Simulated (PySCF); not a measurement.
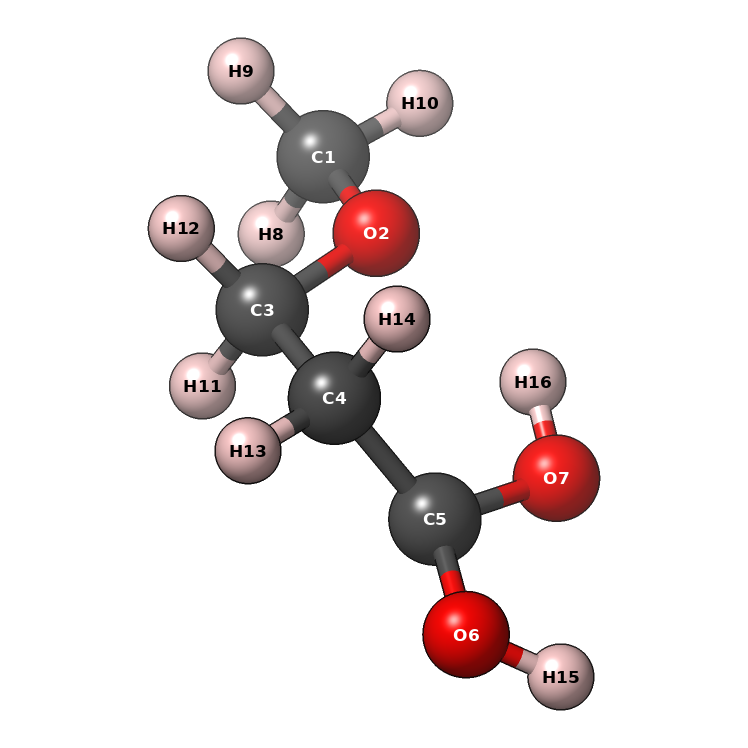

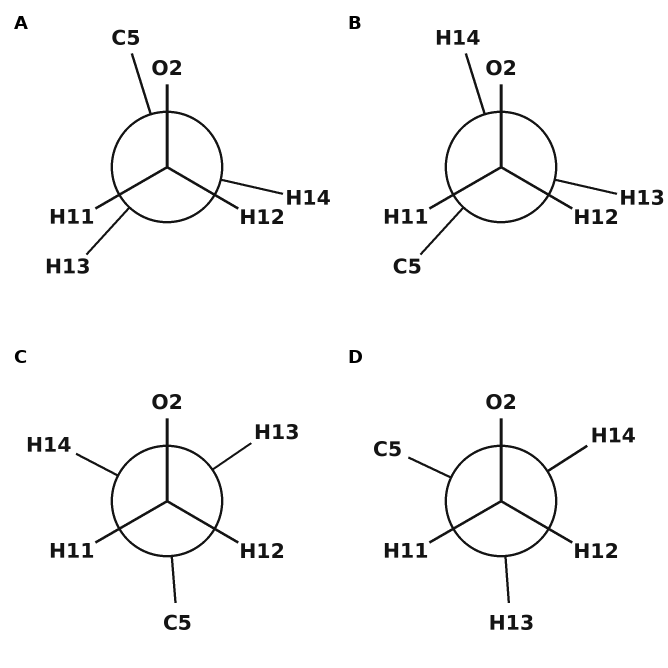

Distant atoms are faded towards the background colour. Bonds that would overlap in a projection are set slightly apart. State: neutral, doublet. The computed structure is the end point of a GFN2-xTB optimisation. No frequency run is at hand to confirm it as a minimum.

> Which Newman projection shows the view along C3–C4, with C3 in front?

D. The torsion angle O2–C3–C4–C5 is −65°, synclinal (gauche).

The calculation behind this (16 atoms in its input) took 54 s of wall time on one thread (processor not recorded).
